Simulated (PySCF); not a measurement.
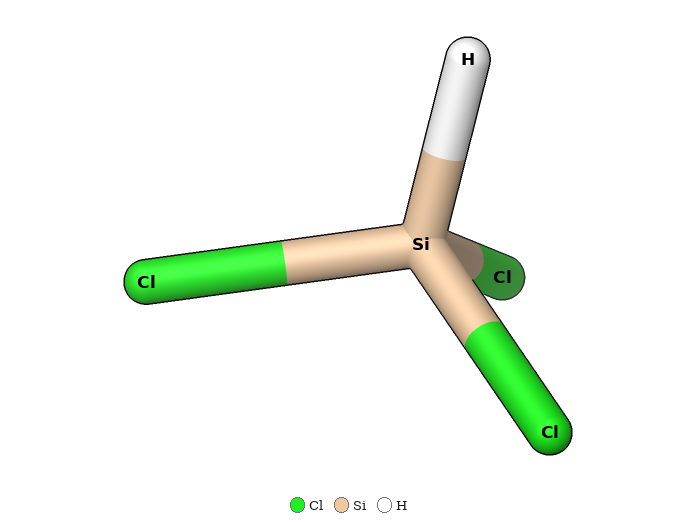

The geometry was computed by an optimisation with PBE0-D3(BJ)/def2-SVP. No frequency run is at hand to confirm it as a minimum. Program: PySCF 2.14.0.

Tabulate dipole (D), HOMO–LUMO gap (eV) at these levels: CAM-B3LYP/def2-SVPD; CAM-B3LYP/def2-SVPD in acetonitrile (IEF-PCM); CAM-B3LYP/def2-SVPD in chloroform (IEF-PCM); PBE0/pcSseg-1 in acetonitrile (IEF-PCM); PBE0/pcSseg-1 in chloroform (IEF-PCM); WP04/pcSseg-1 in chloroform (IEF-PCM); ωB97X-D/pcSseg-1 in chloroform (IEF-PCM).

```
                                        level  dipole (D)  HOMO–LUMO gap (eV)
                          CAM-B3LYP/def2-SVPD        0.99               11.31
CAM-B3LYP/def2-SVPD in acetonitrile (IEF-PCM)        1.41               11.36
  CAM-B3LYP/def2-SVPD in chloroform (IEF-PCM)        1.27               11.35
      PBE0/pcSseg-1 in acetonitrile (IEF-PCM)        1.55                9.35
        PBE0/pcSseg-1 in chloroform (IEF-PCM)        1.44                9.33
        WP04/pcSseg-1 in chloroform (IEF-PCM)        1.50                8.07
     ωB97X-D/pcSseg-1 in chloroform (IEF-PCM)        1.51               13.00
```

Wall time of the runs with 5 atoms in the input: WP04/pcSseg-1 NMR shielding, 14 s; PBE0/pcSseg-1 NMR shielding (2 runs), 13 to 18 s each; wB97X-D/pcSseg-1 NMR shielding, 18 s; TDDFT CAM-B3LYP/def2-SVPD (3 runs), 19 to 28 s each. They ran on one thread (processor not recorded). The times give a sense of scale, and aren't a controlled comparison.
